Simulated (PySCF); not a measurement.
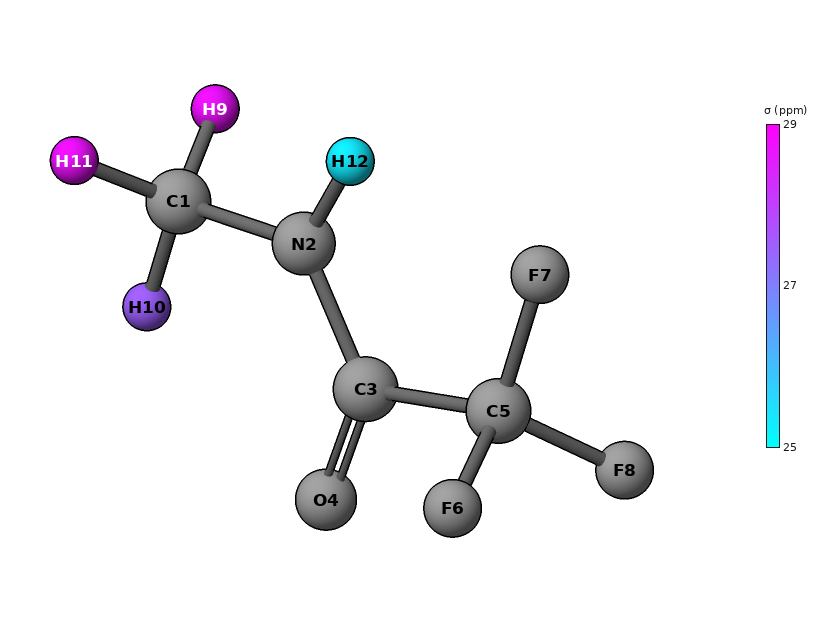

Atoms are coloured by their isotropic NMR shieldings (H only, the others grey). The computed structure is the end point of a PBE0-D3(BJ)/def2-SVP optimisation. No frequency run is at hand to confirm it as a minimum. Properties computed with GIAO ωB97X-D/pcSseg-1 NMR shielding, non-relativistic, IEF-PCM chloroform (PySCF 2.14.0).

List the isotropic NMR shieldings of the H atoms.

```tsv
atom	σ (ppm)
H9	28.72
H10	27.49
H11	28.72
H12	25.32
```

Timing: the wB97X-D/pcSseg-1 NMR shielding run behind this (12 atoms in its input) needed 31 s of wall time on one thread (processor not recorded).
